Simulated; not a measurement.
**Geometry relaxation of ZrHSe2 (part 1 of 3)**

System: ZrHSe2 (slab, 4 atoms in the cell).
Method: DFT PBE+D3(BJ), scalar-relativistic, plane waves, PAW, PAW set soft_1, spin-polarised.

The input holds or restrains some coordinates. Forces given for the steps count only the free coordinates.

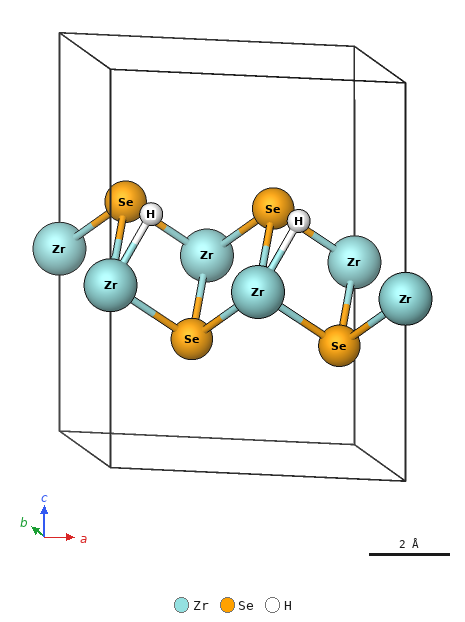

*The starting structure (ball-and-stick view of the 2 × 1 repeat of the cell, with the vacuum cut short, seen slightly off an axis). An atom can appear more than once, as a periodic image.*

**Input**
```yaml
crystal:
  lattice:
    - [3.7546338431, 0.0, 0.0]
    - [-1.8773169215, 3.2516082901, 0.0]
    - [0.0, 0.0, 18.6876060375]
  atoms:
    - { symbol: Zr, position: [0.0, 0.0, 0.2993322423] }
    - { symbol: Se, position: [0.3333333333, 0.6666666667, 0.3846188764] }
    - { symbol: Se, position: [0.6666666667, 0.3333333333, 0.2140456082] }
    - { symbol: H, position: [0.3333333333, 1.1666666667, 0.3926180414], spin: 1.0 }
basis:
  ecutwfc: 420
kpoints:
  mp_grid: { grid: [9, 9, 1] }
hamiltonian:
  xc: pbe
  pseudopotentials: { kind: paw, paw: { folder: soft_1 } }
  dispersion: d3bj
scf:
  occupations: { method: gaussian, width: 0.05 }
output:
  forces: true
  eigenvalues: true
  populations: true
magnetization:
  spin_polarized: true
relax:
  adjacent_minimum: "off"
  f_tol: 0.025
  max_steps: 16
  constraints: [{ sites: [0, 1, 2] }, { sites: [3], fix: xy }]
efield:
  axis: 3
  dipole_correction: true
  ramp_width: 0.04
```

Launch command:
```bash
dft run input.yaml --threads 1 --pin off --max-ram 3072MiB --backend cpu --events-out ev --progress --plain --runs-dir out
```

**The program's output**
```
Engine: dft, x86_64-unknown-linux-gnu
Pseudopotentials: kind: paw
Pseudopotential: Zr, paw, valence charge 12, recommended cutoff 420 eV (normal), [file]
Pseudopotential: Se, paw, valence charge 16, recommended cutoff 420 eV (normal), [file]
Pseudopotential: H, paw, valence charge 1, recommended cutoff 420 eV (normal), [file]
Functional definition: PBE
  parameter kappa = 0.804
  parameter beta = 0.06672455060314922
  exchange = pbe_x(kappa = kappa, mu = beta*pi^2/3)
  correlation = pbe_c(beta = beta)
Crystal: 4 atoms, lattice volume = 228.149 Å³
Basis set: ecut = 420 eV, 4515 PW (Γ), exchange–correlation on 54×54×250 points (8 copies of the dense FFT grid, shifted against one another)
Bands: 28, of which v1, the nominal top of the filled ones, is band 23 counted from 1 (22 counted from 0)
Symmetry: 2 space group operations
k-points: 25 of 81 (time reversal used)
Non-local potential: Zr, projectors of the file, l = 0: 3, l = 1: 2, l = 2: 2, l = 3: 1
Non-local potential: Se, projectors of the file, l = 0: 2, l = 1: 2, l = 2: 3, l = 3: 1
Non-local potential: H, projectors of the file, l = 0: 2, l = 1: 1
PAW form: soft (Blöchl's): semilocal exchange-correlation on the pseudo side does not see the compensation charge
PAW one-centre angular grid: Zr, 590 points (default); XC on 64 Gauss nodes
PAW one-centre angular grid: Se, 590 points (default); XC on 64 Gauss nodes
PAW one-centre angular grid: H, 110 points (default); XC on 64 Gauss nodes
Initial density: superposition of atomic densities (neutral atoms: chi_scale 0, normalization atom)
Starting moments: Σ|m| = 1 μB on 1 of 4 sites
Initial wavefunctions: pseudopotential atomic-orbital guess
Functional: x = pbe(κ = 0.804, μ = 0.2195149727645171), c = pbe(β = 0.06672455060314922)
SCF iter   1: F=—  HF=-15141.414549 eV  |F-HF|=—  |Δ(HF+E_count)|=         —  Δρ=1.45e-2 (↑1.18e-2 ↓1.45e-2)  dr2=1.48e0  dr2_m=1.66e-1  M=0.234 μB ∫|m|=0.345 μB  β_m=0.30  ethr=3.10e-3  p=0.000 e·Å  D=1.55e-5 V/Å  ΔV_dip=-0.00 eV  dr2_dipole=6.99e-2  V_vac-E_F(+/−)=5.99/5.99 eV  ⟨swp⟩=9.0  Hψ=6917  notcnv=0
efield: sawtooth ramp at fractional position 0.7833 (placed from the atoms, in the widest stretch of the axis that holds none; the zero of the levels goes with the place), width 0.0400; the density the first Hamiltonian is built on has a dipole p = 0.000 e·Å; the dipole correction subtracts the counter field D = 1.55e-5 V/Å, which shifts the + side's vacuum level by -0.00 eV against the − side's; the planar-averaged density in the ramp window peaks in size at 7.3e-6 e/Å³
preconditioner: auto → Resta (q_TF=auto, 2.082 Å⁻¹)  ε∞=2.3  [insulator: Δε(μ)=0.073 eV  Ē_g=8.807 eV  σ=0.050 eV  W_gap=0.62  n_scr=42 (ndim 8)  ℏωp=10.1 eV  f_vac=0.636  D(μ)=0.95/eV (n_scr^D=4)  ε∞_Penn≈2.3  vacuum switching on, ρ_ref=5.6e-3 e/Å³]
spin=Collinear: Resta preconditioning applied to the charge; magnetization (m = ρ↑ − ρ↓) channel mixes plain (no charge-response kernel on spin).
SCF iter   2: F=—  HF=-15141.469120 eV  |F-HF|=—  |Δ(HF+E_count)|=   5.46e-2  Δρ=1.27e-2 (↑8.05e-3 ↓1.27e-2)  dr2=6.14e-1  dr2_m=1.33e-1  M=0.138 μB ∫|m|=0.250 μB  β_m=0.30  ethr=3.10e-3  p=0.056 e·Å  D=4.42e-2 V/Å  ΔV_dip=-0.83 eV  dr2_dipole=1.35e-2  V_vac-E_F(+/−)=5.28/6.11 eV  ⟨swp⟩=2.4  Hψ=2196  notcnv=0  defer=55  κ⁻¹=1.0e0(r=1)
SCF iter   3: F=—  HF=-15141.541654 eV  |F-HF|=—  |Δ(HF+E_count)|=   7.25e-2  Δρ=9.61e-3 (↑6.55e-3 ↓9.61e-3)  dr2=2.41e-1  dr2_m=9.67e-2  M=0.108 μB ∫|m|=0.215 μB  β_m=0.30  ethr=1.36e-3  p=0.030 e·Å  D=2.35e-2 V/Å  ΔV_dip=-0.44 eV  dr2_dipole=6.62e-3  V_vac-E_F(+/−)=5.09/5.53 eV  ⟨swp⟩=2.0  Hψ=1925  notcnv=0  defer=55  κ⁻¹=2.2e-1(r=2)
SCF iter   4: F=—  HF=-15141.588396 eV  |F-HF|=—  |Δ(HF+E_count)|=   4.67e-2  Δρ=6.25e-3 (↑5.36e-3 ↓6.25e-3)  dr2=2.54e-2  dr2_m=6.39e-2  M=0.083 μB ∫|m|=0.176 μB  β_m=0.30  ethr=5.36e-4  p=0.045 e·Å  D=3.55e-2 V/Å  ΔV_dip=-0.66 eV  dr2_dipole=3.13e-5  V_vac-E_F(+/−)=4.51/5.18 eV  ⟨swp⟩=2.5  Hψ=2159  notcnv=0  defer=53  κ⁻¹=1.8e-2(r=3)
SCF iter   5: F=—  HF=-15141.637578 eV  |F-HF|=—  |Δ(HF+E_count)|=   4.92e-2  Δρ=4.67e-3 (↑4.21e-3 ↓4.67e-3)  dr2=6.13e-3  dr2_m=3.99e-2  M=0.071 μB ∫|m|=0.145 μB  β_m=0.30  ethr=5.65e-5  p=0.047 e·Å  D=3.76e-2 V/Å  ΔV_dip=-0.70 eV  dr2_dipole=3.11e-6  V_vac-E_F(+/−)=4.36/5.06 eV  ⟨swp⟩=2.0  Hψ=2147  notcnv=0  defer=54  κ⁻¹=2.7e-3(r=4)
SCF iter   6: F=—  HF=-15141.667442 eV  |F-HF|=—  |Δ(HF+E_count)|=   2.99e-2  Δρ=3.45e-3 (↑3.45e-3 ↓3.44e-3)  dr2=6.00e-4  dr2_m=2.47e-2  M=0.061 μB ∫|m|=0.122 μB  β_m=0.30  ethr=1.36e-5  p=0.048 e·Å  D=3.80e-2 V/Å  ΔV_dip=-0.71 eV  dr2_dipole=8.54e-7  V_vac-E_F(+/−)=4.28/4.99 eV  ⟨swp⟩=2.0  Hψ=1933  notcnv=0  defer=54  κ⁻¹=1.3e-3(r=5)
SCF iter   7: F=—  HF=-15141.684919 eV  |F-HF|=—  |Δ(HF+E_count)|=   1.75e-2  Δρ=2.71e-3 (↑2.71e-3 ↓2.69e-3)  dr2=1.49e-4  dr2_m=1.52e-2  M=0.054 μB ∫|m|=0.103 μB  β_m=0.30  ethr=1.33e-6  p=0.048 e·Å  D=3.81e-2 V/Å  ΔV_dip=-0.71 eV  dr2_dipole=1.66e-7  V_vac-E_F(+/−)=4.26/4.97 eV  ⟨swp⟩=3.1  Hψ=2069  notcnv=0  defer=54  κ⁻¹=1.8e-5(r=6)
SCF iter   8: F=—  HF=-15141.695460 eV  |F-HF|=—  |Δ(HF+E_count)|=   1.05e-2  Δρ=2.14e-3 (↑2.09e-3 ↓2.14e-3)  dr2=1.22e-5  dr2_m=9.35e-3  M=0.049 μB ∫|m|=0.088 μB  β_m=0.45  ethr=3.31e-7  p=0.048 e·Å  D=3.79e-2 V/Å  ΔV_dip=-0.71 eV  dr2_dipole=4.49e-7  V_vac-E_F(+/−)=4.25/4.96 eV  ⟨swp⟩=3.0  Hψ=2474  notcnv=0  defer=54
Mixer restart at iter 8: flushing history
spin-set hold released at iteration 8 (site moments contracting): the magnetisation degrees of freedom join the quasi-Newton model from the next iteration; the mixer history was flushed
SCF iter   9: F=—  HF=-15141.704240 eV  |F-HF|=—  |Δ(HF+E_count)|=   8.78e-3  Δρ=1.47e-3 (↑1.41e-3 ↓1.47e-3)  dr2=1.71e-5  dr2_m=4.34e-3  M=0.042 μB ∫|m|=0.070 μB  β_m=0.30  ethr=2.71e-8  p=0.048 e·Å  D=3.80e-2 V/Å  ΔV_dip=-0.71 eV  dr2_dipole=6.42e-7  V_vac-E_F(+/−)=4.24/4.96 eV  ⟨swp⟩=16.3  Hψ=8493  notcnv=0  κ⁻¹=1.0e0(r=1)
density mixer auto → broyden: no gap read (density of states about μ 0.63 of a free-electron gas's, 42 screened modes)
SCF iter  10: F=—  HF=-15141.711869 eV  |F-HF|=—  |Δ(HF+E_count)|=   7.63e-3  Δρ=1.96e-4 (↑1.80e-4 ↓1.96e-4)  dr2=1.53e-5  dr2_m=7.32e-5  M=0.027 μB ∫|m|=0.032 μB  β_m=0.38  ethr=2.71e-8  p=0.047 e·Å  D=3.76e-2 V/Å  ΔV_dip=-0.70 eV  dr2_dipole=4.45e-6  V_vac-E_F(+/−)=4.25/4.95 eV  ⟨swp⟩=8.6  Hψ=8541  notcnv=0  κ⁻¹=7.0e-3(r=2)
SCF iter  11: F=—  HF=-15141.712010 eV  |F-HF|=—  |Δ(HF+E_count)|=   1.41e-4  Δρ=1.43e-4 (↑1.33e-4 ↓1.43e-4)  dr2=1.22e-6  dr2_m=3.95e-5  M=0.025 μB ∫|m|=0.030 μB  β_m=1.20  ethr=2.71e-8  p=0.048 e·Å  D=3.79e-2 V/Å  ΔV_dip=-0.71 eV  dr2_dipole=6.77e-8  V_vac-E_F(+/−)=4.24/4.95 eV  ⟨swp⟩=7.5  Hψ=5634  notcnv=0  κ⁻¹=1.8e-3(r=3)
SCF iter  12: F=—  HF=-15141.712189 eV  |F-HF|=—  |Δ(HF+E_count)|=   1.79e-4  Δρ=3.22e-5 (↑3.22e-5 ↓2.90e-5)  dr2=6.07e-7  dr2_m=1.90e-6  M=0.018 μB ∫|m|=0.020 μB  β_m=1.20  ethr=2.71e-9  p=0.048 e·Å  D=3.79e-2 V/Å  ΔV_dip=-0.71 eV  dr2_dipole=2.41e-8  V_vac-E_F(+/−)=4.24/4.95 eV  ⟨swp⟩=8.3  Hψ=6843  notcnv=0  κ⁻¹=6.0e-4(r=4)
SCF iter  13: F=—  HF=-15141.712199 eV  |F-HF|=—  |Δ(HF+E_count)|=   1.01e-5  Δρ=2.33e-5 (↑2.33e-5 ↓2.20e-5)  dr2=7.68e-8  dr2_m=1.05e-6  M=0.015 μB ∫|m|=0.016 μB  β_m=1.20  ethr=1.35e-9  p=0.048 e·Å  D=3.79e-2 V/Å  ΔV_dip=-0.71 eV  dr2_dipole=1.79e-9  V_vac-E_F(+/−)=4.24/4.95 eV  ⟨swp⟩=6.0  Hψ=5194  notcnv=0  κ⁻¹=4.5e-5(r=5)
SCF iter  14: F=—  HF=-15141.712210 eV  |F-HF|=—  |Δ(HF+E_count)|=   1.05e-5  Δρ=1.17e-5 (↑1.10e-5 ↓1.17e-5)  dr2=4.50e-8  dr2_m=2.66e-7  M=0.008 μB ∫|m|=0.009 μB  β_m=1.20  ethr=1.71e-10  p=0.048 e·Å  D=3.79e-2 V/Å  ΔV_dip=-0.71 eV  dr2_dipole=5.27e-9  V_vac-E_F(+/−)=4.24/4.95 eV  ⟨swp⟩=6.3  Hψ=6213  notcnv=0  κ⁻¹=8.6e-6(r=6)
SCF iter  15: F=-15141.712214 eV  HF=-15141.712214 eV  |F-HF|=7.07e-7  |Δ(HF+E_count)|=   3.56e-6  Δρ=1.39e-6 (↑1.18e-6 ↓1.39e-6)  dr2=3.72e-9  dr2_m=2.62e-9  M=0.001 μB ∫|m|=0.001 μB  ethr=1.00e-10  p=0.048 e·Å  D=3.79e-2 V/Å  ΔV_dip=-0.71 eV  dr2_dipole=1.60e-11  V_vac-E_F(+/−)=4.24/4.95 eV  ⟨swp⟩=6.0  Hψ=6195  notcnv=0
WARN: the starting moments were not kept: the SCF closed with an absolute magnetisation of 1.4e-3 μB, where they sum to 1 μB in size (1 site). That is at most 0.1 of that sum. Measured as dr2_m measures the in/out step, that magnetisation stands 2.3e-7 eV from none, at or under the dr2_threshold of 1.6e-5 eV: it is no larger than a step whose dr2_m would equal this threshold. The system may hold no moment; this SCF shows only that its start led to no more than that. To try another start: raise the starting moments (crystal.atoms[].spin, magnetization.per_species, magnetization.initial_magnetization, or on a non-collinear deck that types none of these the spinor_matrix: blocks that start its atoms; where the total moment is fixed, keep their sum and leave initial_magnetization as it is; typed ones take the place of any that the run laid by itself, positive ones on a crystal's lanthanoids without a Hubbard term where scf.initial_density.shell_occupations: [] is typed) or, if the notice of its spin-set hold's release reads "site moments contracting" or "site moments show no strong build", lengthen the hold (scf.mixing.spin_hold: { on: { confirm: 4 } }). Each may lead to a state that holds a moment. A second SCF, from the converged charge density, with the starting moments and any scf.initial_density.shell_occupations laid on it anew, would have followed, and was not run: the deck does not ask for one (magnetization.retry_lost_moments is false, the default). To let it run, set magnetization.retry_lost_moments: true and run the deck again, where that key's refused combinations let it; where memory then withholds it, that run's warning says so.
SCF 1 converged in 15 iterations: F = -15141.712214 eV  dr2 = 3.72e-9
  greatest PAW one-centre occupation: 1.000 electrons in one spin orbital (limit 2), on the Se atom at site 1 (counted from 0), in its partial waves of l = 2
relax step   1: F+E_penalty+E_count = -15141.71221423 eV  Δ(F+E_penalty+E_count) = +0.000e0 eV  max|allowed force component| = 5.053e-1 eV/Å  Δτ_max = 0.0000 Å  (15 SCF iters, dr2 threshold 1.56e-5 eV, accepted)
Initial density: handed on by an earlier stage of this run
Starting moments: Σ|m| = 1 μB on 1 of 4 sites; this step starts from the density that it was given
Initial wavefunctions: those handed on with the density
iter 1 solved again at ethr=1.06e-4 eV; its pass at ethr=3.10e-3 eV (dr2=4.78e-2 eV) is discarded
```

Timing: a run of the PBE+D3(BJ) relaxation behind this (4 atoms in its input) needed 2.7 min (wall time) on one thread of Intel Xeon Platinum 8488C (Sapphire Rapids), with a peak memory of 0.62 GiB. The host was shared with other jobs. The program was a development build.
